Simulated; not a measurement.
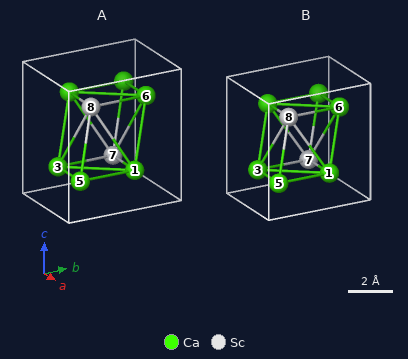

Two geometries of crystalline Ca₃Sc (built on the Ni3Sn (D0_19)_194 type) (coarse preliminary run), drawn at one scale. One is the start of a relaxation, the other its converged end. The picture is a ball-and-stick view of the cell of the calculation, seen slightly off an axis.

All numbers below come from DFT PBE, scalar-relativistic, plane waves, PAW. Set-up: plane-wave cutoff 420 eV; k-point mesh 3 × 3 × 4; occupations gaussian; smearing width 0.1 eV; no spin polarisation; cell and atoms relaxed; force threshold 0.04 eV/Å; at most 70 steps.

> Which one is relaxed?

Structure A is the relaxed one. Case: Ni3Sn (D0_19) type (P6_3/mmc, No. 194). The largest moves relative to the cell, 0.065 Å, are those of Ca atoms. Sc stays in place. The drawn cell changes as follows: a = b 6.719 → 7.408 Å (+10.2 %), c 5.393 → 6.095 Å (+13.0 %); the volume changes by +37.4 %. Near-neighbour distances that change, for instance: Ca–Ca 3.366 → 3.823 Å, Ca–Ca 3.324 → 3.763 Å, Ca–Sc 3.320 → 3.684 Å, Ca–Sc 3.360 → 3.704 Å. The space group stays P6_3/mmc (No. 194). Over 3 accepted moves (4 points after the start) the energy falls by 319 meV per atom. The largest force component goes from 0.37 to 0.015 eV/Å. Pressure: 11.93 GPa at the start and 0.31 GPa at the end. At 1 point the geometry stayed and the basis and grid were re-selected for the new cell (energy shift of 1.7 meV per atom at most each time).

The PBE cell relaxation behind this (8 atoms in its input) took 37 s of wall time on one thread of Arm Neoverse V1, with a peak memory of 0.51 GiB. Launch command: `dft run input.yaml --threads 1 --pin off --max-ram 2560MiB --backend cpu --events-out ev --progress --plain --runs-dir out`. The host was shared, and the program was a development build.
